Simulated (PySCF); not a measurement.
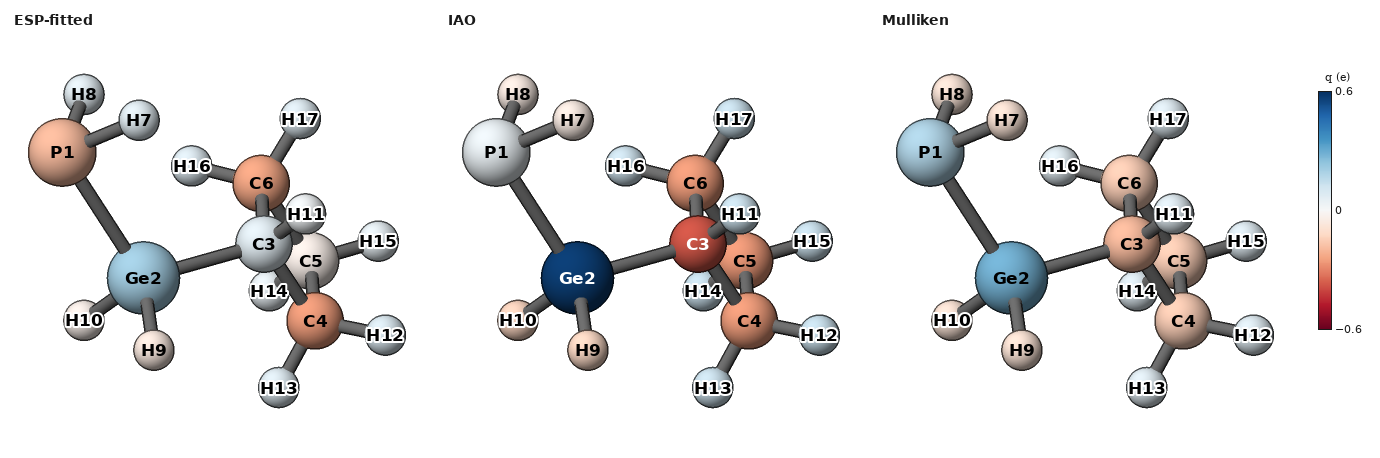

Atomic charges of one calculation by 3 schemes, on one colour scale. The geometry was computed by an optimisation with PBE0-D3(BJ)/def2-SVP. No frequency run is at hand to confirm it as a minimum. Level of theory: PBE0/STO-3G (PySCF 2.14.0).

> Which scheme gives the most polar picture (largest mean size of the charges)?

The IAO charges are the largest in size here, and the ESP-fitted charges the smallest.

> On which atom do the schemes disagree most?

On C3 (from −0.37 to 0.07 e).

List the charges (e), one line for each set of equivalent atoms.

```tsv
atom	ESP-fitted	IAO	Mulliken
P1	−0.19	0.04	0.18
Ge2	0.20	0.56	0.28
C3	0.07	−0.37	−0.19
C4	−0.25	−0.25	−0.15
C5	−0.03	−0.26	−0.15
C6	−0.23	−0.25	−0.15
H7	0.06	−0.05	−0.08
H8	0.06	−0.05	−0.08
H9	−0.06	−0.12	−0.08
H10	−0.04	−0.13	−0.08
H11	0.02	0.12	0.07
H12	0.08	0.13	0.07
H13	0.07	0.12	0.07
H14	0.04	0.13	0.07
H15	0.05	0.13	0.07
H16	0.07	0.12	0.07
H17	0.07	0.13	0.07
```

Cost: the PBE0/STO-3G NMR shielding run behind this (17 atoms in its input) needed 6.7 s (wall time) on one thread (processor not recorded).
